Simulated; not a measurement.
# Nudged elastic band, with input and output: BNH4O (part 1 of 2)

System: BNH4O.
Method: RKS r2SCAN-D4/def2-SVP.

The run did not end well. One setting was made poor on purpose. It belongs to a series of runs on one base structure; here: band between the two ends.

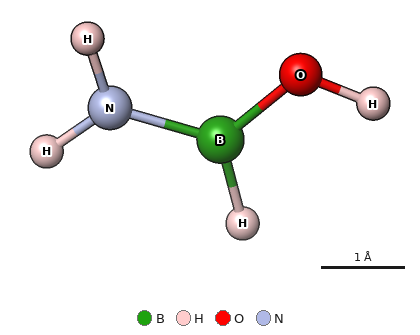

**Figure 1.** The input geometry (ball-and-stick view, seen at an oblique angle).

## What the run reported

- outcome: not converged
- highest image above the start (band not converged): 4.662 eV
- highest image above the end: 0.200 eV
- hardware: 1 thread of Arm Neoverse N1, 24 GiB of memory available, shared host
- wall time: 15 min
- peak memory: 0.11 GiB

The run did not converge: “NEB band did not converge after 60 iterations: max|band force component| = 2.47e-1 eV/Å (threshold 5.0e-2); raise `neb.max_iterations` in a new run, which can start from the last band evaluated (`neb.initial_path`, with `crystal.atoms` and `neb.final_atoms` set to its first and last images), add images, or start from endpoints closer to local minima …” Its last values aren't those of a finished run. A deliberately poor setting: step length.

## Input file
```yaml
crystal:
  periodic: [false, false, false]
  atoms:
    - { symbol: B, position_ang: [0.090722, -0.246726, 0.100981] }
    - { symbol: H, position_ang: [0.018981, -0.627652, 1.252496] }
    - { symbol: O, position_ang: [1.297204, -0.065834, -0.527349] }
    - { symbol: H, position_ang: [2.039806, -0.274025, 0.047498] }
    - { symbol: "N", position_ang: [-1.087055, 0.017833, -0.613708] }
    - { symbol: H, position_ang: [-2.009355, -0.092547, -0.217544] }
    - { symbol: H, position_ang: [-1.077804, 0.337053, -1.575574] }
basis:
  gaussian: { orbitals: def2-SVP }
hamiltonian:
  xc: r2scan
  dispersion: d4
neb:
  order_check: false
  images: 5
  f_tol: 0.05
  max_iterations: 60
  max_displacement: 0.02
  optimiser: lbfgs
  final_atoms:
    - { symbol: B, position_ang: [-0.64622427, -0.95165607, 0.23182351] }
    - { symbol: H, position_ang: [1.28252477, 0.17596992, 1.01467142] }
    - { symbol: O, position_ang: [1.33735513, 0.19912245, 0.04495056] }
    - { symbol: H, position_ang: [1.69955958, -0.68200721, -0.14437999] }
    - { symbol: "N", position_ang: [-1.28758236, -0.11174561, -0.66200535] }
    - { symbol: H, position_ang: [-2.26428963, -0.26465289, -0.89931064] }
    - { symbol: H, position_ang: [-0.84884422, 0.68307142, -1.1189495] }
  initial_path:
    images:
      - { positions_ang: [[0.090722, -0.246726, 0.100981], [0.018981, -0.627652, 1.252496], [1.297204, -0.065834, -0.527349], [2.039806, -0.274025, 0.047498], [-1.087055, 0.017833, -0.613708], [-2.009355, -0.092547, -0.217544], [-1.077804, 0.337053, -1.575574]] }
      - { positions_ang: [[0.06175643, -0.16421975, 0.06653578], [0.25157476, -0.41777253, 1.23197584], [1.40064943, -0.05575001, -0.3066779], [1.98790534, -0.51490504, 0.02955528], [-1.17143242, 0.01895652, -0.6671757], [-2.01563789, -0.32079563, -0.36550907], [-1.24231666, 0.50258844, -1.52190424]] }
      - { positions_ang: [[0.03279086, -0.08171351, 0.03209056], [0.48416852, -0.20789305, 1.21145568], [1.50409485, -0.04566602, -0.0860068], [1.93600469, -0.75578507, 0.01161257], [-1.25580983, 0.02008003, -0.72064339], [-2.02192078, -0.54904426, -0.51347413], [-1.40682931, 0.66812388, -1.46823448]] }
      - { positions_ang: [[0.00382529, 0.00079274, -0.00235465], [0.71676229, 0.00198642, 1.19093551], [1.60754028, -0.03558203, 0.1346643], [1.88410403, -0.99666511, -0.00633015], [-1.34018725, 0.02120355, -0.77411109], [-2.02820367, -0.7772929, -0.6614392], [-1.57134197, 0.83365933, -1.41456471]] }
      - { positions_ang: [[-0.2128579, -0.3166902, 0.07570473], [0.90534978, 0.05998092, 1.13218082], [1.51747856, 0.0426528, 0.10475972], [1.82258921, -0.89177914, -0.05234676], [-1.32265228, -0.02311283, -0.73674251], [-2.10689899, -0.6064129, -0.74072968], [-1.33050938, 0.78346336, -1.31602631]] }
      - { positions_ang: [[-0.42954109, -0.63417313, 0.15376412], [1.09393727, 0.11797542, 1.07342612], [1.42741685, 0.12088762, 0.07485514], [1.7610744, -0.78689318, -0.09836338], [-1.30511732, -0.06742922, -0.69937393], [-2.18559431, -0.4355329, -0.82002016], [-1.0896768, 0.73326739, -1.2174879]] }
      - { positions_ang: [[-0.64622427, -0.95165607, 0.23182351], [1.28252477, 0.17596992, 1.01467142], [1.33735513, 0.19912245, 0.04495056], [1.69955958, -0.68200721, -0.14437999], [-1.28758236, -0.11174561, -0.66200535], [-2.26428963, -0.26465289, -0.89931064], [-0.84884422, 0.68307142, -1.1189495]] }
```

Launch command:
```bash
dft run input.yaml --threads 1 --pin off --max-ram 2048MiB --backend cpu --events-out ev --progress --plain --runs-dir out
```

## The program's output
```
Engine: dft, aarch64-unknown-linux-gnu
Functional definition: r2SCAN
  parameter k0 = 0.174
  parameter k1 = 0.065
  parameter a1 = 4.9479
  exchange = r2scan_x(k0 = k0, k1 = k1, a1 = a1)
  correlation = r2scan_c
701 factors; their error is unknown
mean field evaluation 1: about -4267.3754 eV, gradient 6.5e1 eV
mean field evaluation 2: about -4256.3433 eV, gradient 9.7e1 eV
mean field evaluation 4: about -4275.3728 eV, gradient 2.5e0 eV
mean field evaluation 8: about -4275.3676 eV, gradient 1.3e-1 eV
mean field -4275.36762948 eV, -157.1168624352 hartree, gradient 1.7e-5 eV, S^2 0.000000; 0 other end points of the search recorded, 0 dependent functions left out
the calculation of the forces begins
reference -4275.36763766 eV, -157.1168627356 hartree; 12, 12 occupied and 50, 50 virtual orbitals, 701 factors
701 factors; their error is unknown
mean field evaluation 16: about -4262.7269 eV, gradient 6.6e1 eV
mean field -4270.90312329 eV, -156.9527948590 hartree, gradient 4.6e-5 eV, S^2 0.000000; 0 other end points of the search recorded, 0 dependent functions left out
[... from here on the field's lines of each further geometry are left out, up to the last ...]
NEB iter   1: max|band force component| = 1.041e1 eV/Å  barrier→ = 6.2811 eV  barrier← = 1.8189 eV  Δτ_max = 0.0200 Å  (182 SCF iters)
NEB iter   2: max|band force component| = 7.218e0 eV/Å  barrier→ = 6.1771 eV  barrier← = 1.7149 eV  Δτ_max = 0.0200 Å  (153 SCF iters)
NEB iter   3: max|band force component| = 4.713e0 eV/Å  barrier→ = 5.9531 eV  barrier← = 1.4909 eV  Δτ_max = 0.0200 Å  (149 SCF iters)
NEB iter   4: max|band force component| = 4.351e0 eV/Å  barrier→ = 5.7491 eV  barrier← = 1.2869 eV  Δτ_max = 0.0200 Å  (152 SCF iters)
NEB iter   5: max|band force component| = 4.183e0 eV/Å  barrier→ = 5.6780 eV  barrier← = 1.2158 eV  Δτ_max = 0.0200 Å  (151 SCF iters)
NEB iter   6: max|band force component| = 4.022e0 eV/Å  barrier→ = 5.6157 eV  barrier← = 1.1535 eV  Δτ_max = 0.0200 Å  (153 SCF iters)
NEB iter   7: max|band force component| = 3.866e0 eV/Å  barrier→ = 5.5601 eV  barrier← = 1.0979 eV  Δτ_max = 0.0200 Å  (152 SCF iters)
NEB iter   8: max|band force component| = 3.712e0 eV/Å  barrier→ = 5.5097 eV  barrier← = 1.0475 eV  Δτ_max = 0.0200 Å  (152 SCF iters)
NEB iter   9: max|band force component| = 3.557e0 eV/Å  barrier→ = 5.4634 eV  barrier← = 1.0012 eV  Δτ_max = 0.0200 Å  (152 SCF iters)
NEB iter  10: max|band force component| = 3.395e0 eV/Å  barrier→ = 5.4200 eV  barrier← = 0.9578 eV  Δτ_max = 0.0200 Å  (151 SCF iters)
NEB iter  11: max|band force component| = 3.224e0 eV/Å  barrier→ = 5.3785 eV  barrier← = 0.9163 eV  Δτ_max = 0.0200 Å  (152 SCF iters)
NEB iter  12: max|band force component| = 3.043e0 eV/Å  barrier→ = 5.3384 eV  barrier← = 0.8761 eV  Δτ_max = 0.0200 Å  (152 SCF iters)
NEB iter  13: max|band force component| = 2.851e0 eV/Å  barrier→ = 5.2989 eV  barrier← = 0.8366 eV  Δτ_max = 0.0200 Å  (151 SCF iters)
NEB iter  14: max|band force component| = 2.648e0 eV/Å  barrier→ = 5.2597 eV  barrier← = 0.7975 eV  Δτ_max = 0.0200 Å  (150 SCF iters)
NEB iter  15: max|band force component| = 2.436e0 eV/Å  barrier→ = 5.2205 eV  barrier← = 0.7583 eV  Δτ_max = 0.0200 Å  (151 SCF iters)
NEB iter  16: max|band force component| = 2.220e0 eV/Å  barrier→ = 5.1814 eV  barrier← = 0.7192 eV  Δτ_max = 0.0200 Å  (149 SCF iters)
NEB iter  17: max|band force component| = 2.007e0 eV/Å  barrier→ = 5.1424 eV  barrier← = 0.6802 eV  Δτ_max = 0.0200 Å  (149 SCF iters)
NEB iter  18: max|band force component| = 1.934e0 eV/Å  barrier→ = 5.1041 eV  barrier← = 0.6419 eV  Δτ_max = 0.0200 Å  (151 SCF iters)
NEB iter  19: max|band force component| = 1.894e0 eV/Å  barrier→ = 5.0664 eV  barrier← = 0.6042 eV  Δτ_max = 0.0200 Å  (147 SCF iters)
NEB iter  20: max|band force component| = 1.849e0 eV/Å  barrier→ = 5.0303 eV  barrier← = 0.5681 eV  Δτ_max = 0.0200 Å  (149 SCF iters)
NEB iter  21: max|band force component| = 1.786e0 eV/Å  barrier→ = 4.9956 eV  barrier← = 0.5334 eV  Δτ_max = 0.0200 Å  (150 SCF iters)
NEB iter  22: max|band force component| = 1.719e0 eV/Å  barrier→ = 4.9637 eV  barrier← = 0.5015 eV  Δτ_max = 0.0200 Å  (150 SCF iters)
NEB iter  23: max|band force component| = 1.642e0 eV/Å  barrier→ = 4.9335 eV  barrier← = 0.4713 eV  Δτ_max = 0.0200 Å  (149 SCF iters)
NEB iter  24: max|band force component| = 1.565e0 eV/Å  barrier→ = 4.9059 eV  barrier← = 0.4437 eV  Δτ_max = 0.0200 Å  (149 SCF iters)
NEB iter  25: max|band force component| = 1.485e0 eV/Å  barrier→ = 4.8806 eV  barrier← = 0.4184 eV  Δτ_max = 0.0200 Å  (148 SCF iters)
NEB iter  26: max|band force component| = 1.398e0 eV/Å  barrier→ = 4.8584 eV  barrier← = 0.3962 eV  Δτ_max = 0.0200 Å  (148 SCF iters)
NEB iter  27: max|band force component| = 1.317e0 eV/Å  barrier→ = 4.8373 eV  barrier← = 0.3751 eV  Δτ_max = 0.0200 Å  (148 SCF iters)
NEB iter  28: max|band force component| = 1.219e0 eV/Å  barrier→ = 4.8191 eV  barrier← = 0.3568 eV  Δτ_max = 0.0200 Å  (147 SCF iters)
NEB iter  29: max|band force component| = 1.157e0 eV/Å  barrier→ = 4.8037 eV  barrier← = 0.3414 eV  Δτ_max = 0.0200 Å  (147 SCF iters)
NEB iter  30: max|band force component| = 1.064e0 eV/Å  barrier→ = 4.7887 eV  barrier← = 0.3265 eV  Δτ_max = 0.0200 Å  (147 SCF iters)
NEB iter  31: max|band force component| = 9.782e-1 eV/Å  barrier→ = 4.7763 eV  barrier← = 0.3140 eV  Δτ_max = 0.0200 Å  (146 SCF iters)
NEB iter  32: max|band force component| = 8.866e-1 eV/Å  barrier→ = 4.7649 eV  barrier← = 0.3027 eV  Δτ_max = 0.0200 Å  (147 SCF iters)
NEB iter  33: max|band force component| = 7.980e-1 eV/Å  barrier→ = 4.7546 eV  barrier← = 0.2924 eV  Δτ_max = 0.0200 Å  (146 SCF iters)
NEB iter  34: max|band force component| = 7.194e-1 eV/Å  barrier→ = 4.7458 eV  barrier← = 0.2836 eV  Δτ_max = 0.0200 Å  (146 SCF iters)
NEB iter  35: max|band force component| = 6.392e-1 eV/Å  barrier→ = 4.7375 eV  barrier← = 0.2753 eV  Δτ_max = 0.0200 Å  (146 SCF iters)
NEB iter  36: max|band force component| = 5.700e-1 eV/Å  barrier→ = 4.7300 eV  barrier← = 0.2678 eV  Δτ_max = 0.0200 Å  (147 SCF iters)
NEB iter  37: max|band force component| = 8.395e-1 eV/Å  barrier→ = 4.7230 eV  barrier← = 0.2608 eV  CI = image 4  Δτ_max = 0.0157 Å  (148 SCF iters)
NEB iter  38: max|band force component| = 6.728e-1 eV/Å  barrier→ = 4.7505 eV  barrier← = 0.2883 eV  CI = image 4  Δτ_max = 0.0200 Å  (150 SCF iters)
NEB iter  39: max|band force component| = 6.071e-1 eV/Å  barrier→ = 4.7757 eV  barrier← = 0.3135 eV  CI = image 4  Δτ_max = 0.0200 Å  (149 SCF iters)
NEB iter  40: max|band force component| = 6.211e-1 eV/Å  barrier→ = 4.7837 eV  barrier← = 0.3215 eV  CI = image 4  Δτ_max = 0.0103 Å  (146 SCF iters)
NEB iter  41: max|band force component| = 4.421e-1 eV/Å  barrier→ = 4.7763 eV  barrier← = 0.3141 eV  CI = image 4  Δτ_max = 0.0163 Å  (149 SCF iters)
NEB iter  42: max|band force component| = 5.770e-1 eV/Å  barrier→ = 4.7624 eV  barrier← = 0.3001 eV  CI = image 4  Δτ_max = 0.0113 Å  (147 SCF iters)
NEB iter  43: max|band force component| = 5.187e-1 eV/Å  barrier→ = 4.7563 eV  barrier← = 0.2941 eV  CI = image 4  Δτ_max = 0.0058 Å  (151 SCF iters)
NEB iter  44: max|band force component| = 5.007e-1 eV/Å  barrier→ = 4.7512 eV  barrier← = 0.2890 eV  CI = image 4  Δτ_max = 0.0200 Å  (135 SCF iters)
NEB iter  45: max|band force component| = 5.147e-1 eV/Å  barrier→ = 4.7351 eV  barrier← = 0.2729 eV  CI = image 4  Δτ_max = 0.0076 Å  (147 SCF iters)
NEB iter  46: max|band force component| = 3.891e-1 eV/Å  barrier→ = 4.7317 eV  barrier← = 0.2695 eV  CI = image 4  Δτ_max = 0.0087 Å  (145 SCF iters)
NEB iter  47: max|band force component| = 6.956e-1 eV/Å  barrier→ = 4.7260 eV  barrier← = 0.2638 eV  CI = image 4  Δτ_max = 0.0106 Å  (149 SCF iters)
NEB iter  48: max|band force component| = 5.787e-1 eV/Å  barrier→ = 4.7230 eV  barrier← = 0.2608 eV  CI = image 4  Δτ_max = 0.0038 Å  (142 SCF iters)
NEB iter  49: max|band force component| = 4.561e-1 eV/Å  barrier→ = 4.7206 eV  barrier← = 0.2584 eV  CI = image 4  Δτ_max = 0.0200 Å  (118 SCF iters)
NEB iter  50: max|band force component| = 2.610e-1 eV/Å  barrier→ = 4.7085 eV  barrier← = 0.2463 eV  CI = image 4  Δτ_max = 0.0200 Å  (144 SCF iters)
NEB iter  51: max|band force component| = 2.170e-1 eV/Å  barrier→ = 4.6976 eV  barrier← = 0.2354 eV  CI = image 4  Δτ_max = 0.0200 Å  (144 SCF iters)
NEB iter  52: max|band force component| = 3.339e-1 eV/Å  barrier→ = 4.6877 eV  barrier← = 0.2255 eV  CI = image 4  Δτ_max = 0.0051 Å  (144 SCF iters)
NEB iter  53: max|band force component| = 2.681e-1 eV/Å  barrier→ = 4.6861 eV  barrier← = 0.2239 eV  CI = image 4  Δτ_max = 0.0076 Å  (135 SCF iters)
NEB iter  54: max|band force component| = 6.051e-1 eV/Å  barrier→ = 4.6827 eV  barrier← = 0.2205 eV  CI = image 4  Δτ_max = 0.0089 Å  (149 SCF iters)
NEB iter  55: max|band force component| = 5.078e-1 eV/Å  barrier→ = 4.6811 eV  barrier← = 0.2189 eV  CI = image 4  Δτ_max = 0.0023 Å  (144 SCF iters)
NEB iter  56: max|band force component| = 3.243e-1 eV/Å  barrier→ = 4.6801 eV  barrier← = 0.2179 eV  CI = image 4  Δτ_max = 0.0200 Å  (120 SCF iters)
NEB iter  57: max|band force component| = 3.199e-1 eV/Å  barrier→ = 4.6716 eV  barrier← = 0.2094 eV  CI = image 4  Δτ_max = 0.0200 Å  (145 SCF iters)
NEB iter  58: max|band force component| = 6.008e-1 eV/Å  barrier→ = 4.6640 eV  barrier← = 0.2018 eV  CI = image 4  Δτ_max = 0.0088 Å  (144 SCF iters)
NEB iter  59: max|band force component| = 5.362e-1 eV/Å  barrier→ = 4.6630 eV  barrier← = 0.2008 eV  CI = image 4  Δτ_max = 0.0024 Å  (128 SCF iters)
the calculation of the forces begins
reference -4270.70387306 eV, -156.9454725479 hartree; 12, 12 occupied and 50, 50 virtual orbitals, 701 factors
these checks for a lower state are left out or cut short: starts, cluster_reference, orbital_swaps, neighbouring_geometries, increment
701 factors; their error is unknown
mean field -4270.85034221 eV, -156.9508551898 hartree, gradient 7.0e-6 eV, S^2 0.000000; 0 other end points of the search recorded, 0 dependent functions left out
the calculation of the forces begins
reference -4270.85035062 eV, -156.9508554989 hartree; 12, 12 occupied and 50, 50 virtual orbitals, 701 factors
NEB iter  60: max|band force component| = 2.468e-1 eV/Å  barrier→ = 4.6625 eV  barrier← = 0.2003 eV  CI = image 4  Δτ_max = 0.0114 Å  (118 SCF iters)
```
